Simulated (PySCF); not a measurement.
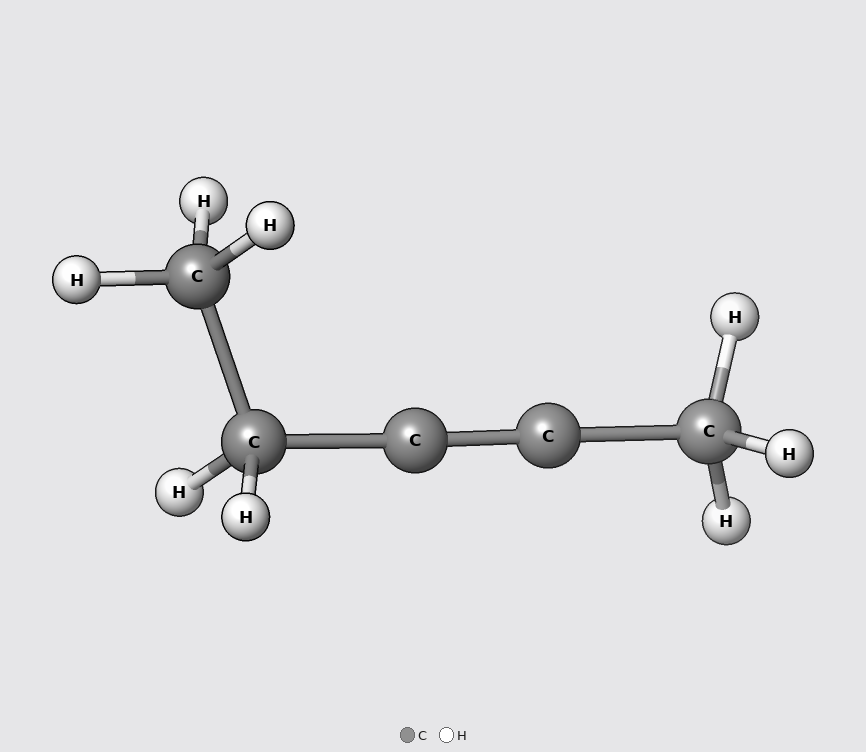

The computed structure is the end point of a GFN2-xTB optimisation. No frequency run is at hand to confirm it as a minimum. Properties computed with B3LYP/def2-SVPD, gas phase (PySCF 2.14.0). Excitations: vertical, linear response.

**Give the HOMO energy (Kohn–Sham orbital) at this level.**

−6.91 eV.

**Give the HOMO–LUMO gap at this level.**

7.32 eV.

**Estimate the dipole moment.**

0.07 D.

**Estimate the mean static polarisability.**

61.9 bohr³.

Time and hardware: the TDDFT B3LYP/def2-SVPD run behind this (13 atoms in its input) took 17 s (wall time) on one thread (processor not recorded).
